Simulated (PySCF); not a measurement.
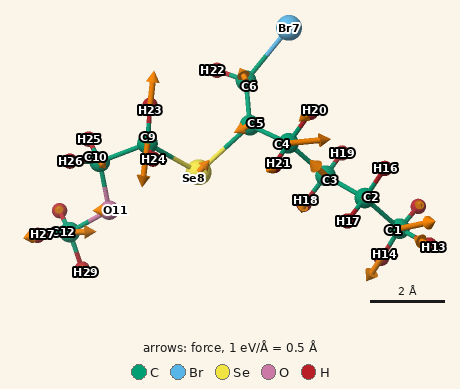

Starting geometry of C₉H₁₇BrOSe with the computed forces as orange arrows. The picture is a ball-and-stick view, seen face on.

The start comes from GFN2-xTB. Its atoms were then displaced at random by about 0.01 Å.

Theory: PBE0-D3(BJ)/def2-SVP geometry optimisation, gas phase (PySCF 2.14.0, density-fitted response routines). 

**Is this structure relaxed? If not, where do the atoms go?**

It isn't relaxed: the largest force vector, on a C atom, is 3.15 eV/Å. The final displacements have little in common with the starting forces (cosine between the two patterns 0.02). An H atom moves most after the best rigid fit: 1.53 Å. By element the largest moves are H 1.53 Å, C 0.83 Å, Se 0.80 Å, Br 0.59 Å, O 0.31 Å. Among the contacts that change: O–Se 2.650 → 3.035 Å, C–H 1.148 → 1.101 Å, C–H 1.055 → 1.102 Å, C–Se 1.962 → 1.917 Å. Among the angles between lasting bonds that change: Se–C–C 104.0° → 109.2°, C–C–H 112.7° → 109.2°, C–C–C 109.7° → 113.0°. Among other motions, groups turn about C–Se by about 50°. After 9 geometry steps the energy has fallen by 0.436 eV. The run took 12 min on 1 thread of Arm Neoverse V2, on a shared host.
